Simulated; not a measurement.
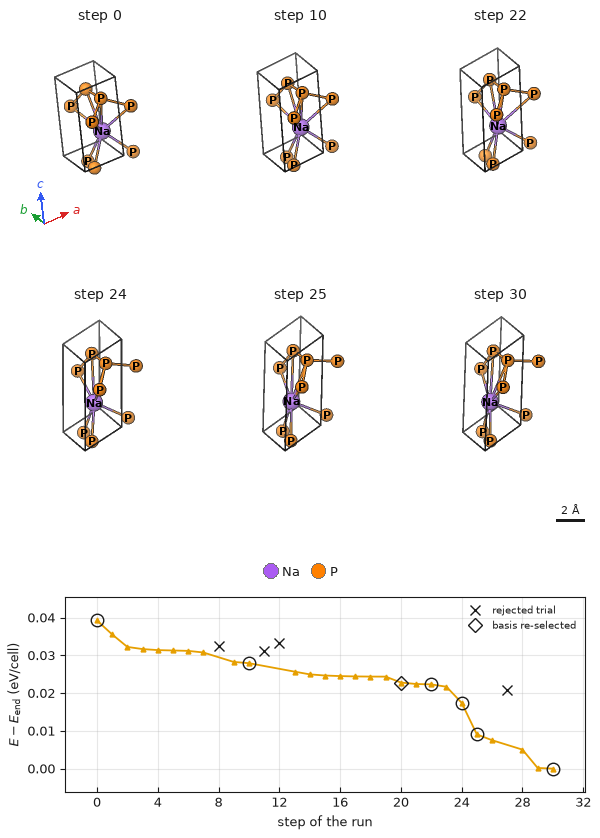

Frames of a relaxation of a crystal of NaP3 (built on the random type), marked on the history of the run. A ball-and-stick model of the cell of the calculation, seen slightly off an axis.

Case: random cell without symmetry.

These are results of DFT PBE, scalar-relativistic, plane waves, PAW, not measurements. Settings: plane-wave cutoff 420 eV; k-point mesh 10 × 8 × 8; occupations gaussian; smearing width 0.02 eV; no spin polarisation; cell and atoms relaxed; force threshold 0.01 eV/Å; at most 80 steps.

**What happens along the run?**

The run was cut off at its time limit before the relaxation converged, so the last structure is only a point on the way. Over 25 accepted moves (30 points after the start) the energy falls by 39.2 meV per cell of the calculation. The largest force component goes from 0.19 to 0.021 eV/Å. The pressure goes from 0.07 to 0.09 GPa. The line search rejected the trial steps at points 8, 11, 12, 27 of the run. The SCF was repeated once at an unchanged geometry on a basis and grid sized afresh for the cell, which shifted the energy by 1.6 meV per cell of the calculation at most. The largest move relative to the cell is that of the Na atom, 0.87 Å roughly along −a. Largest moves by element: Na 0.87 Å, P 0.61 Å. Cell: a 3.626 → 3.619 Å (−0.2 %), b 4.894 → 4.927 Å (+0.7 %), c 5.828 → 6.619 Å (+13.6 %), α 70.0° → 68.2°, β 73.7° → 53.2°, γ 71.9° → 71.1°. Volume −4.1 %. Near-neighbour distances that change, for instance: Na–P 5.258 → 3.311 Å, Na–P 5.055 → 3.331 Å, Na–P 3.230 → 4.747 Å, Na–P 3.652 → 3.091 Å. Bond angles that change, for instance: Na–P–P 138.9° → 95.7°, Na–P–P 115.1° → 157.7°, P–Na–P 141.8° → 104.7°. The space group stays P1 (No. 1). From step 0 to 10: the Na atom moves most (0.19 Å), volume −0.2 %, energy −11.3 meV per cell of the calculation. From step 10 to 22: the Na atom moves most (0.19 Å), volume −0.4 %, energy −5.6 meV per cell of the calculation. From step 22 to 24: the Na atom moves most (0.26 Å), volume −0.8 %, energy −4.9 meV per cell of the calculation. From step 24 to 25: the Na atom moves most (0.19 Å), volume −1.4 %, energy −8.4 meV per cell of the calculation. From step 25 to 30: the Na atom moves most (0.10 Å), volume −1.3 %, energy −9.1 meV per cell of the calculation.

```tsv
step	E − E(0), meV/atom	largest force component, eV/Å	pressure, GPa	volume, Å³/atom	note
0	0.00	0.1913	0.07	22.656	
1	-0.92	0.1560	0.03	22.696	
2	-1.75	0.0577	-0.09	22.667	
3	-1.89	0.0579	0.01	22.648	
4	-1.96	0.0108	-0.01	22.621	
5	-1.99	0.0048	-0.01	22.592	
6	-2.01	0.0116	0.00	22.570	
7	-2.12	0.0340	0.03	22.501	
8	-1.69	0.1283	0.25	22.160	rejected
9	-2.75	0.0282	0.05	22.542	
10	-2.83	0.0898	-0.06	22.612	
11	-2.02	0.0940	-0.04	22.477	rejected
12	-1.51	0.1702	-0.15	22.493	rejected
13	-3.39	0.0589	0.07	22.513	
14	-3.57	0.0305	0.08	22.484	
15	-3.65	0.0239	-0.02	22.527	
16	-3.68	0.0121	-0.01	22.514	
17	-3.71	0.0031	0.00	22.500	
18	-3.72	0.0049	0.00	22.490	
19	-3.72	0.0034	0.00	22.490	
21	-4.21	0.0119	0.02	22.481	
22	-4.23	0.0630	0.03	22.514	
23	-4.39	0.0323	0.01	22.477	
24	-5.46	0.0336	-0.12	22.328	
25	-7.55	0.2331	0.08	22.012	
26	-7.93	0.1598	0.20	21.565	
27	-4.59	0.3078	-0.01	21.776	rejected
28	-8.55	0.1346	0.06	21.814	
29	-9.77	0.0187	0.09	21.721	
30	-9.81	0.0214	0.09	21.731
```

Run time: the PBE cell relaxation behind this (4 atoms in its input) was stopped at its time limit after 32 min of wall time on one thread of Arm Neoverse V1, with a peak memory of 0.78 GiB. Launch command: `dft run input.yaml --threads 1 --pin off --max-ram 2560MiB --backend cpu --events-out ev --progress --plain --runs-dir out`. The host was shared, and the program was a development build.
